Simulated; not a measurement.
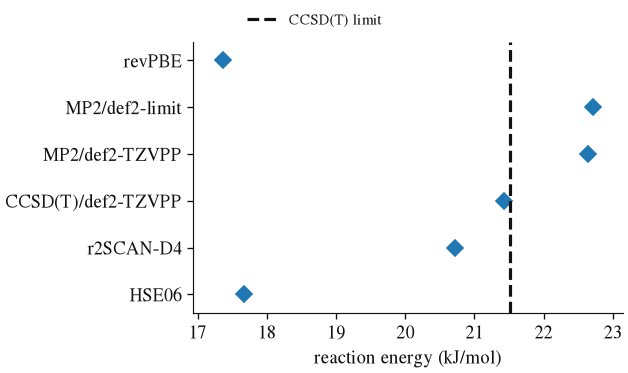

Electronic reaction energy of C₂H₇BO₂ (BC(O)OC) + AlH₂OCl ([OH][AlH][Cl]) → CH₄AlClO (C[O][AlH][Cl]) + CH₅BO₂ (BC(O)O) (SMILES in brackets) at several levels (functionals in def2-TZVPP unless a basis is named), isolated molecules at PBE0-D4 triple-zeta geometries, minima by their frequencies, no zero-point or thermal terms. The line is frozen-core CCSD(T) at the basis limit (MP2 extrapolated from triple and quadruple zeta, plus CCSD(T) less MP2 in a smaller set). No dispersion term is added to revPBE and HSE06. The distance of MP2/def2-TZVPP and CCSD(T)/def2-TZVPP to the limit includes basis error.

> What range do the values span, the line included?

From 17.4 kJ/mol (revPBE) to 22.7 kJ/mol (MP2/def2-limit).

> What do zero-point energy and temperature add?

Zero-point change 2.0 kJ/mol; at 298.15 K and 1 bar the CCSD(T) limit plus thermal terms gives an enthalpy of reaction of 24.0 and a free energy of 21.2 kJ/mol (harmonic PBE0-D4 modes, ideal gas).

Caveats: one conformer of each flexible molecule.
